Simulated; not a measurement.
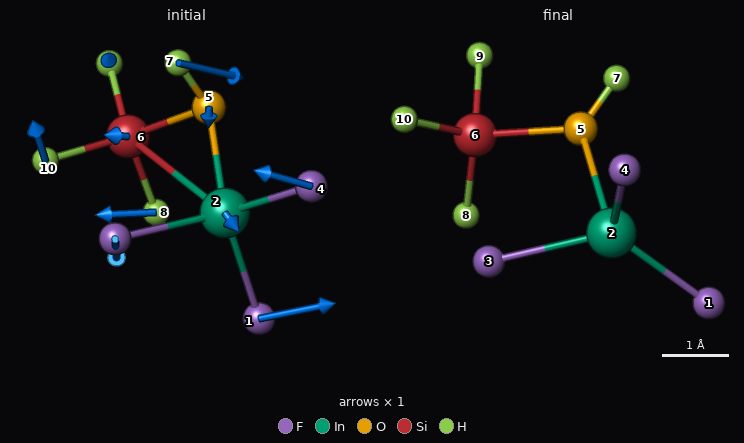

The structure of InSiH₄OF₃ (coarse preliminary run) before (left) and after (right) a relaxation, at one scale. The blue arrows give the displacements, at their true length.

A ball-and-stick model, seen from a free direction.

The start comes from a force field.

Computed with RKS PBE-D4/def2-SVP.

Input file:
```yaml
crystal:
  periodic: [false, false, false]
  atoms:
    - {symbol: F, position_ang: [-0.872400, -2.384900, 0.573300]}
    - {symbol: In, position_ang: [-0.084400, -1.237600, -0.833500]}
    - {symbol: F, position_ang: [1.842800, -1.412700, -0.737800]}
    - {symbol: F, position_ang: [-0.618600, -1.829400, -2.604600]}
    - {symbol: O, position_ang: [-0.597900, 0.689000, -0.590300]}
    - {symbol: Si, position_ang: [-0.031000, 1.134400, 0.991200]}
    - {symbol: H, position_ang: [0.012800, 1.199000, -1.190600]}
    - {symbol: H, position_ang: [-0.655200, 0.304800, 2.003200]}
    - {symbol: H, position_ang: [-0.342700, 2.547100, 1.298500]}
    - {symbol: H, position_ang: [1.429900, 0.939200, 1.093500]}
basis:
  gaussian: {orbitals: def2-SVP}
hamiltonian: {xc: pbe, dispersion: d4}
relax: {f_tol: 0.03, max_steps: 200}
```

Run as
```bash
dft run in.yaml --threads 4 --pin off --events-out ev --progress --plain --max-ram 11315MiB
```

What changed between the two?

The energy falls by 30.6 kcal/mol in 24 accepted moves (26 points after the start). The largest force component goes from 4.6 to 0.02 eV/Å. The line search rejected the trial steps at points 20, 23 of the run, counted from 0. H7 moves most after the best rigid fit: 1.43 Å. Largest moves by element: H 1.43 Å, F 1.40 Å, Si 0.47 Å, In 0.41 Å, O 0.36 Å. Some distances before and after: F3–Si6 3.604 → 2.516 Å, In2–Si6 2.993 → 3.392 Å, In2–O5 2.009 → 2.238 Å, In2–F3 1.938 → 2.011 Å. Bond angles that change, for instance: F3–In2–O5 109.6° → 75.5°, In2–O5–H7 105.1° → 128.4°, Si6–O5–H7 102.5° → 116.0°.

Cost: the run behind this (10 atoms in its input) took 41 s on 4 threads of Arm Neoverse V2. The host was shared, and the program was a development build.
